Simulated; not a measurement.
# ZnCd2S3: what a guessed cell relaxes into

The task: take a trial cell of ZnCd2S3 to zero force and stress.

Computed with an electronic-structure code (DFT PBE, scalar-relativistic, plane waves, PAW, unless a step's input says otherwise).

**1. Starting point**

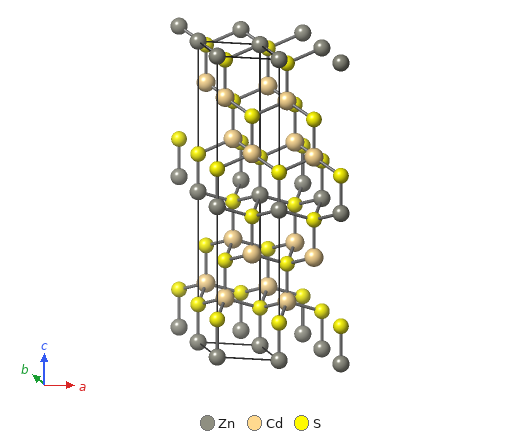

Start, viewed slightly off an axis; zinc grey, cadmium orange, sulfur yellow. 2×2×1 cells are drawn. Atoms on the faces are drawn again on the opposite ones.

Coordinates:

```cif
data_structure
_symmetry_space_group_name_H-M 'P 1'
_symmetry_Int_Tables_number 1
_cell_length_a 3.9764
_cell_length_b 3.9764
_cell_length_c 19.4959
_cell_angle_alpha 90.000
_cell_angle_beta 90.000
_cell_angle_gamma 120.000
_cell_volume 266.96
loop_
_atom_site_label
_atom_site_type_symbol
_atom_site_fract_x
_atom_site_fract_y
_atom_site_fract_z
_atom_site_occupancy
Zn1 Zn 0.00000 0.00000 0.00000 1
Zn2 Zn 0.00000 0.00000 0.50000 1
Cd1 Cd 0.33333 0.66667 0.16667 1
Cd2 Cd 0.66667 0.33333 0.66667 1
Cd3 Cd 0.66667 0.33333 0.33333 1
Cd4 Cd 0.33333 0.66667 0.83333 1
S1 S 0.00000 0.00000 0.12500 1
S2 S 0.00000 0.00000 0.62500 1
S3 S 0.33333 0.66667 0.29167 1
S4 S 0.66667 0.33333 0.79167 1
S5 S 0.66667 0.33333 0.45833 1
S6 S 0.33333 0.66667 0.95833 1
```

The start is an ordering of an alloy on its end members' structure types: elements ordered on the sites of the ZnS type, Zn/Cd on Zn (P6_3mc, No. 186).

**2. Probe: one point on a coarse mesh**

The input, input.yaml:

```yaml
crystal:
  lattice:
    - [3.97637779, 0.0, 0.0]
    - [-1.9881889, 3.44364419, 0.0]
    - [0.0, 0.0, 19.49592265]
  atoms:
    - { symbol: Zn, position: [0.0, 0.0, 0.0] }
    - { symbol: Zn, position: [0.0, 0.0, 0.5] }
    - { symbol: Cd, position: [0.33333333, 0.66666667, 0.16666999] }
    - { symbol: Cd, position: [0.66666667, 0.33333333, 0.66666999] }
    - { symbol: Cd, position: [0.66666667, 0.33333333, 0.33333001] }
    - { symbol: Cd, position: [0.33333333, 0.66666667, 0.83333001] }
    - { symbol: S, position: [0.0, 0.0, 0.125] }
    - { symbol: S, position: [0.0, 0.0, 0.625] }
    - { symbol: S, position: [0.33333333, 0.66666667, 0.29166999] }
    - { symbol: S, position: [0.66666667, 0.33333333, 0.79166999] }
    - { symbol: S, position: [0.66666667, 0.33333333, 0.45833001] }
    - { symbol: S, position: [0.33333333, 0.66666667, 0.95833001] }
basis:
  ecutwfc: 420
kpoints:
  mp_grid: { grid: [6, 6, 1] }
hamiltonian:
  xc: pbe
scf:
  occupations: { method: gaussian, width: 0.1 }
  lower_state_search: "off"
output:
  forces: true
  stress: true
  eigenvalues: true
```

Command:

```bash
dft run input.yaml --threads 1 --pin off --max-ram 2560MiB --backend cpu --events-out ev --progress --plain --runs-dir out
```

Log, cut to the lines that bear on the results:

```text
[...]
SCF converged after 8 iterations
Free energy (F): -45075.653034 eV
[...]
E sigma→0 (E₀):  -45075.653034 eV
Fermi energy:    7.906403 eV
[...]
--- Forces (eV/Å), atoms counted from 1 ---
  atom   1  Zn    -0.00000000    -0.00000000     0.10680564
  atom   2  Zn     0.00000000     0.00000000     0.10680564
  atom   3  Cd     0.00000000     0.00000000    -0.10060465
  atom   4  Cd     0.00000000    -0.00000000    -0.10060465
  atom   5  Cd     0.00000000     0.00000000     0.02624469
  atom   6  Cd    -0.00000000    -0.00000000     0.02624469
  atom   7  S     -0.00000000    -0.00000000    -1.35135124
  atom   8  S      0.00000000     0.00000000    -1.35135124
[...]
--- Stress (GPa, compression-positive) ---
        6.182395       0.000000       0.000000
        0.000000       6.182395      -0.000000
        0.000000      -0.000000       6.067279
  P = ⅓ Tr σ = 6.1440 GPa (61.440 kbar)
--- Band table (eV; the first three rows and the last of 7) ---
[...]
```

Wall time 17 s (1 thread of Intel Xeon Platinum 8259CL at 2.50GHz (Skylake/Cascade Lake), shared host); peak memory 0.56 GiB.

The probe gives pressure 6.1 GPa, largest force 1.35 eV/Å, gap on this mesh 1.40 eV. A guess like this is first relaxed loosely on the coarse mesh.

[end of part 1 of 3]
